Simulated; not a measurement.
**What do other settings change for (9,0) carbon nanotube bundle (180 atoms)?**

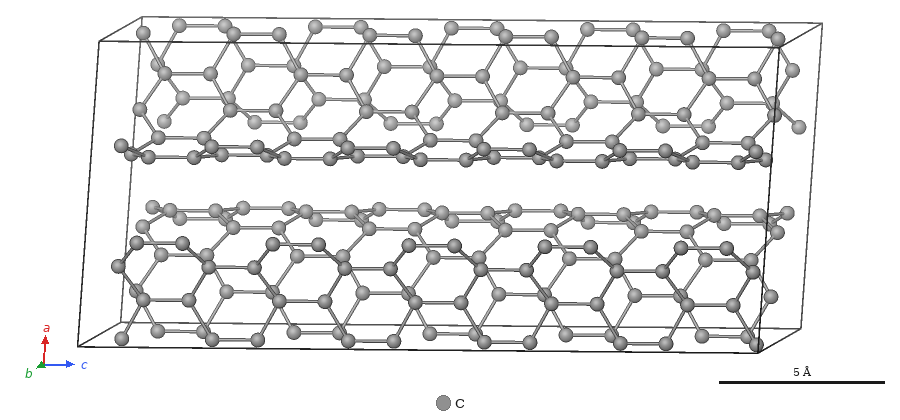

The cell (carbon grey). Some periodic images of atoms are drawn too.

The cell holds 180 atoms: 180 C. Its edges and angles: a = 10.347 Å, b = 10.347 Å, c = 20.892 Å, α = 90.0°, β = 90.0°, γ = 120.0°. It derives from C (graphene). Graphene sheet (a = 2.46 Å) rolled into a (9,0) tube of diameter 7.05 Å, 5 periods, hexagonal bundle with 3.3 Å between walls; minimised with a classical potential (one cell length free).

Geometry: as built.

Reference run: Kohn-Sham DFT, PBE+D3(BJ), PAW (set soft_2), plane waves, cutoff 420 eV, k-mesh 2×2×1, gaussian smearing of 0.025 eV.

* r.m.s. force component: 0.2905 eV/Å
* pressure: 11.31 GPa
* SCF cycles: 7
* time: 43 s on 8 threads of Intel Xeon Platinum 8488C (Sapphire Rapids), shared host

Q: Estimate how much each variant changes the results, and its time and memory.
- JTH PAW set (780 eV)
- support functions low
- k-mesh 3×3×2
- support functions medium
- cutoff 350 eV
- Γ point alone

Differences are against the plane-wave reference (Kohn-Sham DFT, PBE+D3(BJ), PAW (set soft_2), plane waves), whose r.m.s. force component is 0.290 eV/Å. Energies are set beside the reference only for runs with its functional, potentials and electron count. The program adds a Pulay correction for the finite basis to its stress, so pressure follows the cutoff otherwise than in a code without one. Times are for 8 threads of Intel Xeon Platinum 8488C (Sapphire Rapids), shared host. The reference's time includes the DOS and grids, which some other runs skip.

| run | Δ force, r.m.s. (meV/Å) | share of r.m.s. force (%) | Δ energy (meV/atom) | Δ pressure (GPa) | cycles | time | host memory (GiB) |
| --- | --- | --- | --- | --- | --- | --- | --- |
| reference | - | - | - | - | 7 | 43 s | 9.3 |
| JTH PAW set (780 eV) | 5.01 | 1.73 | - | -0.315 | 10 | 2 min | 14 |
| support functions low | 0.822 | 0.283 | -3.80 | -0.0177 | 14 | 2.5 min | 3.5 |
| k-mesh 3×3×2 | 121 | 41.7 | -4.03 | -0.0427 | 7 | 2 min | 11 |
| support functions medium | 0.796 | 0.274 | -3.80 | -0.0175 | 15 | 2.6 min | 3.6 |
| cutoff 350 eV | 3.46 | 1.19 | 26.2 | 0.111 | 7 | 35 s | 7.3 |
| Γ point alone | 224 | 77.0 | -2.81 | -0.0645 | 7 | 17 s | 2.9 |

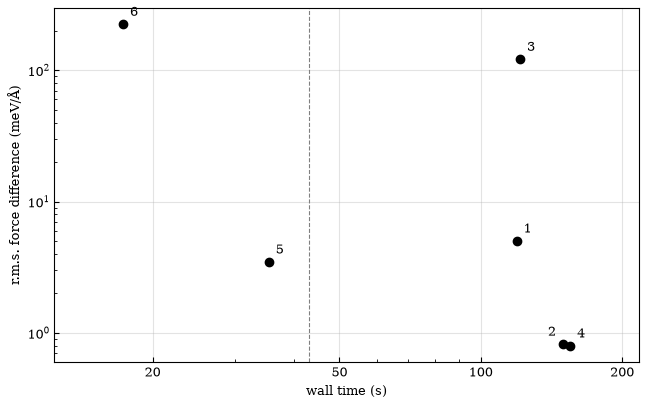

Force difference from the reference against wall time; the dashed line marks the reference's time. Points: 1 JTH PAW set (780 eV); 2 support functions low; 3 k-mesh 3×3×2; 4 support functions medium; 5 cutoff 350 eV; 6 Γ point alone.

The change to JTH PAW set (780 eV) moves the forces by 5.0 meV/Å r.m.s. (1.7 %). Among numerical settings the force difference runs from 0.80 meV/Å (support functions medium) to 224 meV/Å (Γ point alone). The tighter setting k-mesh 3×3×2 moves forces by 42 %, so the reference isn't converged in that respect. At 180 atoms the fastest of the runs at a preset level, support functions low, takes roughly 3.5 times the time of plane waves (whose run also made extra analyses, so the like-for-like ratio is larger), in 14 SCF cycles against 7. Differences between support functions and plane waves include what basis error the plane-wave run still has. 

[Hosts, paths, dates, database ids (printed as entryN), source tags and the programs' standing remarks are cut or masked in the printed files.]
